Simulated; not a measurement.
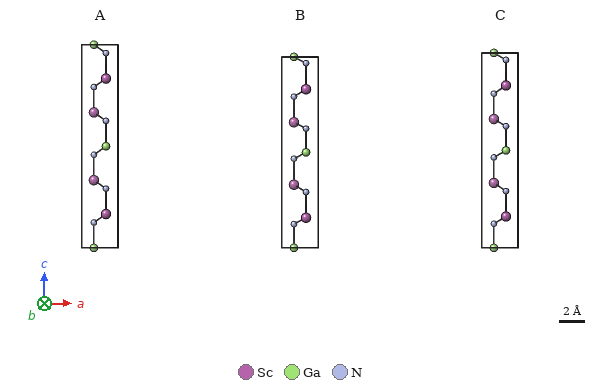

3 geometries from one relaxation of a crystal of Sc2GaN3 (a generated structure, set up in P6_3mc) (coarse preliminary run), in shuffled order. The picture is a ball-and-stick view of the cell of the calculation, seen along the b axis.

Method: DFT PBE, scalar-relativistic, plane waves, PAW. Set-up: plane-wave cutoff 420 eV; k-point mesh 6 × 6 × 1; occupations gaussian; smearing width 0.1 eV; no spin polarisation; cell and atoms relaxed; force threshold 0.04 eV/Å; at most 70 steps.

Put them in the order of the run, from the start to the converged end.

A, C, B. They are steps 0, 1, 5, at +47.1 meV per atom, +5.3 meV per atom relative to the last. The largest moves relative to the cell, 0.15 Å, are those of N atoms. By element the largest moves are N 0.15 Å, Sc 0.14 Å, Ga 0.01 Å. The drawn cell changes as follows: a = b 3.445 → 3.453 Å (+0.2 %), c 16.791 → 15.772 Å (−6.1 %); the volume changes by −5.7 %. Among the contacts that change: Ga–N 2.099 → 1.965 Å, N–Sc 2.099 → 2.154 Å, Sc–Sc 3.433 → 3.381 Å, Ga–N 2.109 → 2.059 Å. Bond angles that change, for instance: N–Ga–N 109.4° → 104.5°, Sc–N–Ga 109.4° → 104.6°, N–Sc–N 109.4° → 104.6°. The space group stays P6_3mc (No. 186). Over 4 accepted moves (5 points after the start) the energy falls by 47.1 meV per atom. Largest force component: 1.2 eV/Å at the start, 0.025 eV/Å at the end. Pressure: −6.21 GPa at the start and −0.09 GPa at the end. At 1 point the geometry stayed and the basis and grid were re-selected for the new cell (energy shift of 1.1 meV per atom at most each time). The run took 94 s on 1 thread of Intel(R) Xeon(R) Processor @ 2.50GHz (Skylake/Cascade Lake) (shared host), peak memory 0.46 GiB.
